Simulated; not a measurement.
CH6FGa: molecular dynamics (part 1 of 3)

CH6FGa, computed with RKS PBE0-D4/def2-SVP.

It belongs to a series of runs on one base structure; here: dynamics from the highest image of the converged band. Figures and captions count atoms from 1; the log counts them from 0 in places.

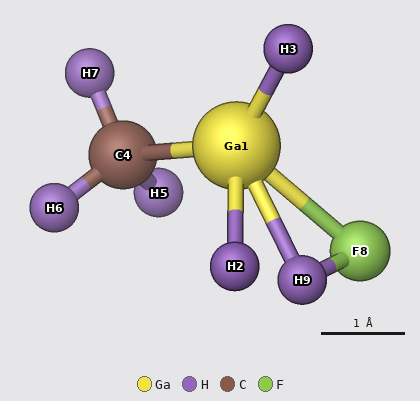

*The structure as given in the input (ball-and-stick view, seen at a tilt; atoms are numbered from 1 in the order of the input). Sticks mark near contacts.*

Bond lengths as drawn: C–Ga 1.95 Å, C–H 1.10 Å, F–Ga 2.02 Å, F–H 1.17 Å and Ga–H 1.56 to 1.85 Å.

### Input file
```yaml
crystal:
  periodic: [false, false, false]
  atoms:
    - { symbol: Ga, position_ang: [0.046055, -0.224806, -0.138803] }
    - { symbol: H, position_ang: [-0.047915, 0.096779, 1.614925] }
    - { symbol: H, position_ang: [1.509071, 0.025578, -0.612154] }
    - { symbol: C, position_ang: [-1.705194, -0.011265, -0.972964] }
    - { symbol: H, position_ang: [-2.226446, -0.980919, -0.979325] }
    - { symbol: H, position_ang: [-2.317369, 0.697862, -0.395684] }
    - { symbol: H, position_ang: [-1.625872, 0.353821, -2.007009] }
    - { symbol: F, position_ang: [0.046439, -1.929688, 0.942025] }
    - { symbol: H, position_ang: [-0.012069, -0.939263, 1.570589] }
basis:
  gaussian: { orbitals: def2-SVP }
hamiltonian:
  xc: pbe0
  dispersion: d4
md:
  timestep: 0.5
  n_steps: 200
  ensemble: nve
  temperature: 100.0
  initial_velocities: maxwell_boltzmann
  seed: 6867
```

Run as:
```bash
dft run input.yaml --threads 2 --pin off --max-ram 3072MiB --backend cpu --events-out ev --progress --plain --runs-dir out
```

### What the program printed
```
Engine: dft, aarch64-unknown-linux-gnu
Functional definition: PBE0
  parameter a = 0.25
  parameter kappa = 0.804
  parameter beta = 0.06672455060314922
  exchange = (1 - a)*pbe_x(kappa = kappa, mu = beta*pi^2/3) + a*exact_x
  correlation = pbe_c(beta = beta)
977 factors; integrals over basis functions are off by at most 3.6e-4 eV
mean field evaluation 1: about -56202.9088 eV, gradient 5.3e1 eV
mean field evaluation 2: about -56198.2946 eV, gradient 7.2e1 eV
mean field evaluation 4: about -56208.5427 eV, gradient 3.2e0 eV
mean field evaluation 8: about -56208.5683 eV, gradient 1.4e-1 eV
mean field -56208.56832648 eV, -2065.6267864620 hartree, gradient 1.9e-5 eV, S^2 0.000000; 0 other end points of the search recorded, 0 dependent functions left out
the calculation of the forces begins
reference -56208.56835580 eV, -2065.6267875395 hartree; 26, 26 occupied and 64, 64 virtual orbitals, 977 factors
md step     0: t =     0.00 fs  T =   100.0 K  F+E_penalty+E_count = -56208.67712622 eV  E_kin = 0.090482 eV  conserved = -56208.58664422 eV  (25 SCF iters)
these checks for a lower state are left out or cut short: starts, cluster_reference, orbital_swaps, neighbouring_geometries, increment
977 factors; integrals over basis functions are off by at most 3.6e-4 eV
mean field evaluation 16: about -56208.5596 eV, gradient 6.1e-1 eV
mean field -56208.56531175 eV, -2065.6266756730 hartree, gradient 6.4e-6 eV, S^2 0.000000; 0 other end points of the search recorded, 0 dependent functions left out
the calculation of the forces begins
reference -56208.56534105 eV, -2065.6266767496 hartree; 26, 26 occupied and 64, 64 virtual orbitals, 977 factors
md step     1: t =     0.50 fs  T =    96.7 K  F+E_penalty+E_count = -56208.67409912 eV  E_kin = 0.087530 eV  conserved = -56208.58656928 eV  (29 SCF iters)
[... from here on the SCF iterations and repeated set-up lines of each step are left out, up to the last step ...]
md step     2: t =     1.00 fs  T =    87.9 K  F+E_penalty+E_count = -56208.66594883 eV  E_kin = 0.079522 eV  conserved = -56208.58642641 eV  (26 SCF iters)
md step     3: t =     1.50 fs  T =    75.8 K  F+E_penalty+E_count = -56208.65484106 eV  E_kin = 0.068579 eV  conserved = -56208.58626239 eV  (24 SCF iters)
md step     4: t =     2.00 fs  T =    63.2 K  F+E_penalty+E_count = -56208.64331796 eV  E_kin = 0.057200 eV  conserved = -56208.58611782 eV  (24 SCF iters)
md step     5: t =     2.50 fs  T =    52.6 K  F+E_penalty+E_count = -56208.63364105 eV  E_kin = 0.047619 eV  conserved = -56208.58602252 eV  (23 SCF iters)
md step     6: t =     3.00 fs  T =    45.7 K  F+E_penalty+E_count = -56208.62731746 eV  E_kin = 0.041327 eV  conserved = -56208.58599076 eV  (23 SCF iters)
md step     7: t =     3.50 fs  T =    42.9 K  F+E_penalty+E_count = -56208.62485305 eV  E_kin = 0.038829 eV  conserved = -56208.58602443 eV  (23 SCF iters)
md step     8: t =     4.00 fs  T =    43.8 K  F+E_penalty+E_count = -56208.62571953 eV  E_kin = 0.039607 eV  conserved = -56208.58611294 eV  (24 SCF iters)
md step     9: t =     4.50 fs  T =    46.7 K  F+E_penalty+E_count = -56208.62853168 eV  E_kin = 0.042298 eV  conserved = -56208.58623319 eV  (25 SCF iters)
md step    10: t =     5.00 fs  T =    49.8 K  F+E_penalty+E_count = -56208.63142889 eV  E_kin = 0.045078 eV  conserved = -56208.58635057 eV  (25 SCF iters)
md step    11: t =     5.50 fs  T =    51.1 K  F+E_penalty+E_count = -56208.63263537 eV  E_kin = 0.046212 eV  conserved = -56208.58642347 eV  (24 SCF iters)
md step    12: t =     6.00 fs  T =    49.4 K  F+E_penalty+E_count = -56208.63111024 eV  E_kin = 0.044695 eV  conserved = -56208.58641561 eV  (26 SCF iters)
md step    13: t =     6.50 fs  T =    45.1 K  F+E_penalty+E_count = -56208.62709269 eV  E_kin = 0.040778 eV  conserved = -56208.58631447 eV  (26 SCF iters)
md step    14: t =     7.00 fs  T =    39.9 K  F+E_penalty+E_count = -56208.62226096 eV  E_kin = 0.036113 eV  conserved = -56208.58614773 eV  (26 SCF iters)
md step    15: t =     7.50 fs  T =    36.8 K  F+E_penalty+E_count = -56208.61926884 eV  E_kin = 0.033285 eV  conserved = -56208.58598339 eV  (24 SCF iters)
md step    16: t =     8.00 fs  T =    38.4 K  F+E_penalty+E_count = -56208.62068535 eV  E_kin = 0.034783 eV  conserved = -56208.58590191 eV  (24 SCF iters)
md step    17: t =     8.50 fs  T =    46.2 K  F+E_penalty+E_count = -56208.62776940 eV  E_kin = 0.041817 eV  conserved = -56208.58595242 eV  (25 SCF iters)
md step    18: t =     9.00 fs  T =    59.3 K  F+E_penalty+E_count = -56208.63974240 eV  E_kin = 0.053623 eV  conserved = -56208.58611955 eV  (26 SCF iters)
md step    19: t =     9.50 fs  T =    74.8 K  F+E_penalty+E_count = -56208.65401906 eV  E_kin = 0.067686 eV  conserved = -56208.58633269 eV  (26 SCF iters)
md step    20: t =    10.00 fs  T =    89.3 K  F+E_penalty+E_count = -56208.66727135 eV  E_kin = 0.080764 eV  conserved = -56208.58650756 eV  (26 SCF iters)
md step    21: t =    10.50 fs  T =    99.6 K  F+E_penalty+E_count = -56208.67672200 eV  E_kin = 0.090134 eV  conserved = -56208.58658754 eV  (26 SCF iters)
md step    22: t =    11.00 fs  T =   104.4 K  F+E_penalty+E_count = -56208.68103840 eV  E_kin = 0.094477 eV  conserved = -56208.58656156 eV  (26 SCF iters)
md step    23: t =    11.50 fs  T =   104.0 K  F+E_penalty+E_count = -56208.68054229 eV  E_kin = 0.094087 eV  conserved = -56208.58645540 eV  (26 SCF iters)
md step    24: t =    12.00 fs  T =   100.1 K  F+E_penalty+E_count = -56208.67683984 eV  E_kin = 0.090528 eV  conserved = -56208.58631194 eV  (26 SCF iters)
md step    25: t =    12.50 fs  T =    95.0 K  F+E_penalty+E_count = -56208.67216135 eV  E_kin = 0.085987 eV  conserved = -56208.58617391 eV  (26 SCF iters)
md step    26: t =    13.00 fs  T =    91.3 K  F+E_penalty+E_count = -56208.66868226 eV  E_kin = 0.082608 eV  conserved = -56208.58607435 eV  (26 SCF iters)
md step    27: t =    13.50 fs  T =    90.6 K  F+E_penalty+E_count = -56208.66798791 eV  E_kin = 0.081955 eV  conserved = -56208.58603293 eV  (24 SCF iters)
md step    28: t =    14.00 fs  T =    93.6 K  F+E_penalty+E_count = -56208.67074671 eV  E_kin = 0.084691 eV  conserved = -56208.58605605 eV  (24 SCF iters)
md step    29: t =    14.50 fs  T =   100.0 K  F+E_penalty+E_count = -56208.67660190 eV  E_kin = 0.090464 eV  conserved = -56208.58613760 eV  (24 SCF iters)
md step    30: t =    15.00 fs  T =   108.3 K  F+E_penalty+E_count = -56208.68427845 eV  E_kin = 0.098021 eV  conserved = -56208.58625785 eV  (26 SCF iters)
md step    31: t =    15.50 fs  T =   116.6 K  F+E_penalty+E_count = -56208.69190898 eV  E_kin = 0.105525 eV  conserved = -56208.58638414 eV  (26 SCF iters)
md step    32: t =    16.00 fs  T =   122.8 K  F+E_penalty+E_count = -56208.69756462 eV  E_kin = 0.111090 eV  conserved = -56208.58647424 eV  (26 SCF iters)
md step    33: t =    16.50 fs  T =   125.4 K  F+E_penalty+E_count = -56208.69992323 eV  E_kin = 0.113437 eV  conserved = -56208.58648672 eV  (26 SCF iters)
md step    34: t =    17.00 fs  T =   124.3 K  F+E_penalty+E_count = -56208.69890138 eV  E_kin = 0.112502 eV  conserved = -56208.58639927 eV  (26 SCF iters)
md step    35: t =    17.50 fs  T =   121.3 K  F+E_penalty+E_count = -56208.69596661 eV  E_kin = 0.109738 eV  conserved = -56208.58622831 eV  (26 SCF iters)
md step    36: t =    18.00 fs  T =   119.1 K  F+E_penalty+E_count = -56208.69384417 eV  E_kin = 0.107809 eV  conserved = -56208.58603529 eV  (26 SCF iters)
md step    37: t =    18.50 fs  T =   121.2 K  F+E_penalty+E_count = -56208.69555073 eV  E_kin = 0.109645 eV  conserved = -56208.58590552 eV  (24 SCF iters)
md step    38: t =    19.00 fs  T =   129.5 K  F+E_penalty+E_count = -56208.70309628 eV  E_kin = 0.117194 eV  conserved = -56208.58590248 eV  (24 SCF iters)
md step    39: t =    19.50 fs  T =   144.2 K  F+E_penalty+E_count = -56208.71652469 eV  E_kin = 0.130495 eV  conserved = -56208.58602995 eV  (26 SCF iters)
md step    40: t =    20.00 fs  T =   163.2 K  F+E_penalty+E_count = -56208.73385604 eV  E_kin = 0.147626 eV  conserved = -56208.58622969 eV  (26 SCF iters)
md step    41: t =    20.50 fs  T =   183.0 K  F+E_penalty+E_count = -56208.75195942 eV  E_kin = 0.165540 eV  conserved = -56208.58641902 eV  (26 SCF iters)
md step    42: t =    21.00 fs  T =   200.4 K  F+E_penalty+E_count = -56208.76782101 eV  E_kin = 0.181287 eV  conserved = -56208.58653369 eV  (26 SCF iters)
md step    43: t =    21.50 fs  T =   213.3 K  F+E_penalty+E_count = -56208.77954914 eV  E_kin = 0.192997 eV  conserved = -56208.58655181 eV  (25 SCF iters)
md step    44: t =    22.00 fs  T =   221.3 K  F+E_penalty+E_count = -56208.78675082 eV  E_kin = 0.200262 eV  conserved = -56208.58648911 eV  (25 SCF iters)
md step    45: t =    22.50 fs  T =   225.4 K  F+E_penalty+E_count = -56208.79032326 eV  E_kin = 0.203942 eV  conserved = -56208.58638095 eV  (25 SCF iters)
md step    46: t =    23.00 fs  T =   227.3 K  F+E_penalty+E_count = -56208.79191971 eV  E_kin = 0.205655 eV  conserved = -56208.58626500 eV  (25 SCF iters)
md step    47: t =    23.50 fs  T =   229.0 K  F+E_penalty+E_count = -56208.79335063 eV  E_kin = 0.207177 eV  conserved = -56208.58617333 eV  (25 SCF iters)
md step    48: t =    24.00 fs  T =   232.0 K  F+E_penalty+E_count = -56208.79607003 eV  E_kin = 0.209944 eV  conserved = -56208.58612638 eV  (26 SCF iters)
md step    49: t =    24.50 fs  T =   237.3 K  F+E_penalty+E_count = -56208.80082334 eV  E_kin = 0.214688 eV  conserved = -56208.58613521 eV  (26 SCF iters)
md step    50: t =    25.00 fs  T =   244.6 K  F+E_penalty+E_count = -56208.80747341 eV  E_kin = 0.221275 eV  conserved = -56208.58619792 eV  (26 SCF iters)
md step    51: t =    25.50 fs  T =   252.8 K  F+E_penalty+E_count = -56208.81503590 eV  E_kin = 0.228737 eV  conserved = -56208.58629896 eV  (26 SCF iters)
md step    52: t =    26.00 fs  T =   260.3 K  F+E_penalty+E_count = -56208.82193609 eV  E_kin = 0.235526 eV  conserved = -56208.58641034 eV  (26 SCF iters)
md step    53: t =    26.50 fs  T =   265.2 K  F+E_penalty+E_count = -56208.82646877 eV  E_kin = 0.239974 eV  conserved = -56208.58649433 eV  (26 SCF iters)
md step    54: t =    27.00 fs  T =   266.2 K  F+E_penalty+E_count = -56208.82739232 eV  E_kin = 0.240879 eV  conserved = -56208.58651368 eV  (26 SCF iters)
md step    55: t =    27.50 fs  T =   263.1 K  F+E_penalty+E_count = -56208.82450249 eV  E_kin = 0.238057 eV  conserved = -56208.58644577 eV  (26 SCF iters)
md step    56: t =    28.00 fs  T =   257.1 K  F+E_penalty+E_count = -56208.81896217 eV  E_kin = 0.232664 eV  conserved = -56208.58629804 eV  (26 SCF iters)
md step    57: t =    28.50 fs  T =   250.9 K  F+E_penalty+E_count = -56208.81315222 eV  E_kin = 0.227036 eV  conserved = -56208.58611579 eV  (26 SCF iters)
md step    58: t =    29.00 fs  T =   247.5 K  F+E_penalty+E_count = -56208.80994513 eV  E_kin = 0.223974 eV  conserved = -56208.58597083 eV  (26 SCF iters)
md step    59: t =    29.50 fs  T =   249.4 K  F+E_penalty+E_count = -56208.81160062 eV  E_kin = 0.225673 eV  conserved = -56208.58592755 eV  (26 SCF iters)
md step    60: t =    30.00 fs  T =   257.3 K  F+E_penalty+E_count = -56208.81879175 eV  E_kin = 0.232786 eV  conserved = -56208.58600577 eV  (26 SCF iters)
md step    61: t =    30.50 fs  T =   269.8 K  F+E_penalty+E_count = -56208.83030539 eV  E_kin = 0.244137 eV  conserved = -56208.58616859 eV  (26 SCF iters)
md step    62: t =    31.00 fs  T =   284.3 K  F+E_penalty+E_count = -56208.84360411 eV  E_kin = 0.257261 eV  conserved = -56208.58634333 eV  (25 SCF iters)
md step    63: t =    31.50 fs  T =   297.8 K  F+E_penalty+E_count = -56208.85592969 eV  E_kin = 0.269467 eV  conserved = -56208.58646238 eV  (26 SCF iters)
md step    64: t =    32.00 fs  T =   308.2 K  F+E_penalty+E_count = -56208.86534623 eV  E_kin = 0.278852 eV  conserved = -56208.58649415 eV  (25 SCF iters)
md step    65: t =    32.50 fs  T =   314.8 K  F+E_penalty+E_count = -56208.87125139 eV  E_kin = 0.284803 eV  conserved = -56208.58644861 eV  (25 SCF iters)
md step    66: t =    33.00 fs  T =   318.2 K  F+E_penalty+E_count = -56208.87425075 eV  E_kin = 0.287888 eV  conserved = -56208.58636292 eV  (25 SCF iters)
md step    67: t =    33.50 fs  T =   319.8 K  F+E_penalty+E_count = -56208.87560836 eV  E_kin = 0.289330 eV  conserved = -56208.58627837 eV  (25 SCF iters)
md step    68: t =    34.00 fs  T =   320.9 K  F+E_penalty+E_count = -56208.87661396 eV  E_kin = 0.290391 eV  conserved = -56208.58622292 eV  (25 SCF iters)
md step    69: t =    34.50 fs  T =   322.6 K  F+E_penalty+E_count = -56208.87813567 eV  E_kin = 0.291930 eV  conserved = -56208.58620590 eV  (25 SCF iters)
md step    70: t =    35.00 fs  T =   325.2 K  F+E_penalty+E_count = -56208.88045453 eV  E_kin = 0.294232 eV  conserved = -56208.58622280 eV  (25 SCF iters)
md step    71: t =    35.50 fs  T =   328.3 K  F+E_penalty+E_count = -56208.88331777 eV  E_kin = 0.297055 eV  conserved = -56208.58626287 eV  (25 SCF iters)
md step    72: t =    36.00 fs  T =   331.3 K  F+E_penalty+E_count = -56208.88609061 eV  E_kin = 0.299772 eV  conserved = -56208.58631887 eV  (25 SCF iters)
md step    73: t =    36.50 fs  T =   333.2 K  F+E_penalty+E_count = -56208.88790428 eV  E_kin = 0.301523 eV  conserved = -56208.58638082 eV  (25 SCF iters)
md step    74: t =    37.00 fs  T =   333.1 K  F+E_penalty+E_count = -56208.88782102 eV  E_kin = 0.301386 eV  conserved = -56208.58643473 eV  (25 SCF iters)
md step    75: t =    37.50 fs  T =   330.0 K  F+E_penalty+E_count = -56208.88505987 eV  E_kin = 0.298599 eV  conserved = -56208.58646053 eV  (26 SCF iters)
md step    76: t =    38.00 fs  T =   323.7 K  F+E_penalty+E_count = -56208.87930876 eV  E_kin = 0.292872 eV  conserved = -56208.58643684 eV  (26 SCF iters)
md step    77: t =    38.50 fs  T =   314.6 K  F+E_penalty+E_count = -56208.87103797 eV  E_kin = 0.284684 eV  conserved = -56208.58635398 eV  (26 SCF iters)
md step    78: t =    39.00 fs  T =   304.4 K  F+E_penalty+E_count = -56208.86161837 eV  E_kin = 0.275390 eV  conserved = -56208.58622806 eV  (25 SCF iters)
md step    79: t =    39.50 fs  T =   295.0 K  F+E_penalty+E_count = -56208.85304901 eV  E_kin = 0.266947 eV  conserved = -56208.58610249 eV  (25 SCF iters)
md step    80: t =    40.00 fs  T =   288.7 K  F+E_penalty+E_count = -56208.84728760 eV  E_kin = 0.261258 eV  conserved = -56208.58602925 eV  (25 SCF iters)
md step    81: t =    40.50 fs  T =   286.7 K  F+E_penalty+E_count = -56208.84546947 eV  E_kin = 0.259431 eV  conserved = -56208.58603858 eV  (26 SCF iters)
md step    82: t =    41.00 fs  T =   288.8 K  F+E_penalty+E_count = -56208.84745549 eV  E_kin = 0.261335 eV  conserved = -56208.58612080 eV  (25 SCF iters)
md step    83: t =    41.50 fs  T =   293.7 K  F+E_penalty+E_count = -56208.85197521 eV  E_kin = 0.265741 eV  conserved = -56208.58623431 eV  (24 SCF iters)
md step    84: t =    42.00 fs  T =   299.4 K  F+E_penalty+E_count = -56208.85724893 eV  E_kin = 0.270916 eV  conserved = -56208.58633244 eV  (24 SCF iters)
md step    85: t =    42.50 fs  T =   304.3 K  F+E_penalty+E_count = -56208.86170248 eV  E_kin = 0.275316 eV  conserved = -56208.58638621 eV  (25 SCF iters)
md step    86: t =    43.00 fs  T =   307.3 K  F+E_penalty+E_count = -56208.86443317 eV  E_kin = 0.278043 eV  conserved = -56208.58639003 eV  (26 SCF iters)
md step    87: t =    43.50 fs  T =   308.3 K  F+E_penalty+E_count = -56208.86532181 eV  E_kin = 0.278966 eV  conserved = -56208.58635546 eV  (26 SCF iters)
md step    88: t =    44.00 fs  T =   307.9 K  F+E_penalty+E_count = -56208.86487637 eV  E_kin = 0.278576 eV  conserved = -56208.58630052 eV  (25 SCF iters)
md step    89: t =    44.50 fs  T =   306.9 K  F+E_penalty+E_count = -56208.86395283 eV  E_kin = 0.277709 eV  conserved = -56208.58624378 eV  (25 SCF iters)
md step    90: t =    45.00 fs  T =   306.4 K  F+E_penalty+E_count = -56208.86345311 eV  E_kin = 0.277252 eV  conserved = -56208.58620152 eV  (25 SCF iters)
md step    91: t =    45.50 fs  T =   307.1 K  F+E_penalty+E_count = -56208.86405078 eV  E_kin = 0.277863 eV  conserved = -56208.58618736 eV  (25 SCF iters)
md step    92: t =    46.00 fs  T =   309.2 K  F+E_penalty+E_count = -56208.86596730 eV  E_kin = 0.279758 eV  conserved = -56208.58620967 eV  (24 SCF iters)
md step    93: t =    46.50 fs  T =   312.3 K  F+E_penalty+E_count = -56208.86883674 eV  E_kin = 0.282568 eV  conserved = -56208.58626864 eV  (24 SCF iters)
md step    94: t =    47.00 fs  T =   315.4 K  F+E_penalty+E_count = -56208.87171142 eV  E_kin = 0.285359 eV  conserved = -56208.58635241 eV  (24 SCF iters)
md step    95: t =    47.50 fs  T =   317.0 K  F+E_penalty+E_count = -56208.87326303 eV  E_kin = 0.286827 eV  conserved = -56208.58643607 eV  (24 SCF iters)
md step    96: t =    48.00 fs  T =   315.8 K  F+E_penalty+E_count = -56208.87218526 eV  E_kin = 0.285699 eV  conserved = -56208.58648672 eV  (24 SCF iters)
md step    97: t =    48.50 fs  T =   310.8 K  F+E_penalty+E_count = -56208.86770830 eV  E_kin = 0.281232 eV  conserved = -56208.58647601 eV  (25 SCF iters)
md step    98: t =    49.00 fs  T =   302.4 K  F+E_penalty+E_count = -56208.86002642 eV  E_kin = 0.273630 eV  conserved = -56208.58639675 eV  (24 SCF iters)
md step    99: t =    49.50 fs  T =   291.9 K  F+E_penalty+E_count = -56208.85039042 eV  E_kin = 0.264117 eV  conserved = -56208.58627318 eV  (24 SCF iters)
md step   100: t =    50.00 fs  T =   281.3 K  F+E_penalty+E_count = -56208.84071555 eV  E_kin = 0.254559 eV  conserved = -56208.58615619 eV  (24 SCF iters)
md step   101: t =    50.50 fs  T =   272.7 K  F+E_penalty+E_count = -56208.83280094 eV  E_kin = 0.246703 eV  conserved = -56208.58609825 eV  (24 SCF iters)
md step   102: t =    51.00 fs  T =   266.8 K  F+E_penalty+E_count = -56208.82753890 eV  E_kin = 0.241417 eV  conserved = -56208.58612225 eV  (25 SCF iters)
md step   103: t =    51.50 fs  T =   263.4 K  F+E_penalty+E_count = -56208.82457420 eV  E_kin = 0.238368 eV  conserved = -56208.58620663 eV  (24 SCF iters)
md step   104: t =    52.00 fs  T =   261.2 K  F+E_penalty+E_count = -56208.82263227 eV  E_kin = 0.236334 eV  conserved = -56208.58629855 eV  (24 SCF iters)
md step   105: t =    52.50 fs  T =   258.6 K  F+E_penalty+E_count = -56208.82031231 eV  E_kin = 0.233965 eV  conserved = -56208.58634706 eV  (24 SCF iters)
md step   106: t =    53.00 fs  T =   254.8 K  F+E_penalty+E_count = -56208.81685359 eV  E_kin = 0.230521 eV  conserved = -56208.58633250 eV  (25 SCF iters)
```

Timing: the PBE0-D4/def2-SVP dynamics run behind this (9 atoms in its input) took 4.8 min (wall time) on 2 threads of Arm Neoverse V2, with a peak memory of 0.18 GiB. The host was shared with other jobs. The program was a development build.
